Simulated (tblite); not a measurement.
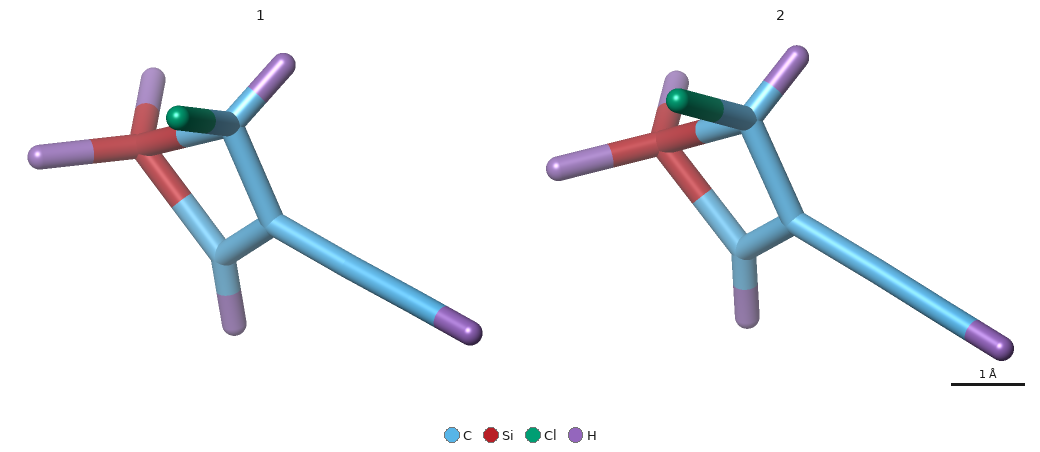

Two geometries of C5H5ClSi, drawn at one scale. One is the start of a relaxation, the other its converged end. A stick model, seen from a free direction.

All numbers below come from GFN2-xTB geometry optimisation, gas phase (tblite 0.8.0). 

Which geometry has the lower energy?

Structure 1 is the relaxed one. Over 46 geometry steps the energy falls by 0.681 eV. The atom that moves furthest after the best rigid fit is the Cl atom (0.39 Å). Largest moves by element: Cl 0.39 Å, H 0.27 Å, C 0.22 Å, Si 0.10 Å. Among the contacts that change: C–C 1.536 → 1.400 Å, C–Si 1.881 → 1.945 Å, C–C 1.563 → 1.508 Å, H–Si 1.496 → 1.461 Å. Bond angles that change, for instance: Si–C–Cl 107.5° → 116.5°, C–C–Cl 119.3° → 112.4°, Si–C–H 132.4° → 138.7°.

Run time: the GFN2-xTB geometry optimisation behind this (12 atoms in its input) took 0.26 s (wall time) on one thread of Arm Neoverse V2, with a peak memory of 0.18 GiB. The host was shared with other jobs, which can slow a run.
